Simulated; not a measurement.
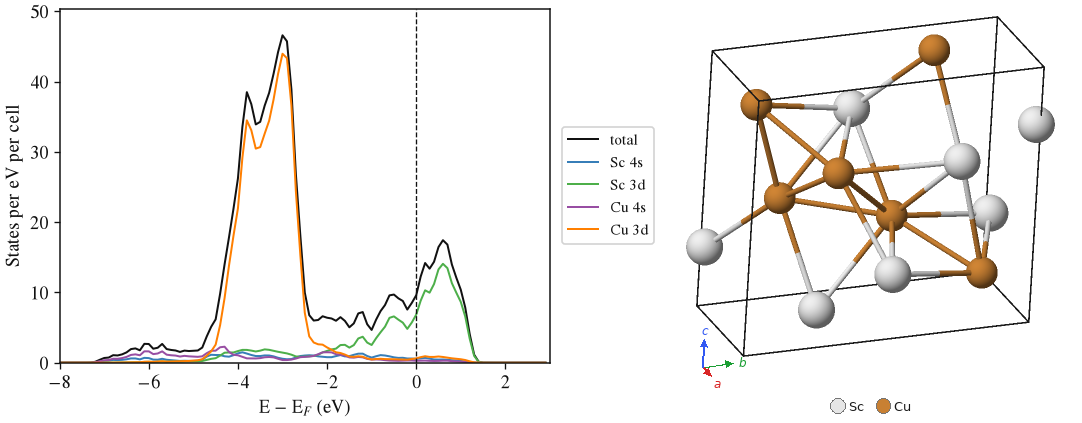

Density of states, beside the structure. Energies are counted from the Fermi level. The partial curves are projected on Löwdin-orthogonalised atomic shells.

System: ScCu, space group P1, 12 atoms in the cell.

DFT PBE, scalar-relativistic, plane waves, PAW, no spin polarisation, 6×6×6 k mesh, Gaussian smearing of 0.1 eV.

> What is the density of states at the Fermi level?

It is a metal. The density of states at the Fermi level is about 10 per eV and cell (mean within 0.25 eV), or 0.87 per atom.

> What carries the states at the Fermi level?

By projected weight, the states within 0.3 eV of the Fermi level are Sc 3d (80 %); the projections cover about 85 % of the total there.

> Where is the centre of the Cu 3d band?

Over the range shown, the centre of the Cu 3d weight lies 3.2 eV below the Fermi level, and the shell is essentially full.

Cost: the PBE single point behind this (12 atoms in its input) took 2 min of wall time on 4 threads of Intel Xeon Platinum 8259CL (Skylake/Cascade Lake), with a peak memory of 1.9 GiB. The host was shared, and the program was a development build.
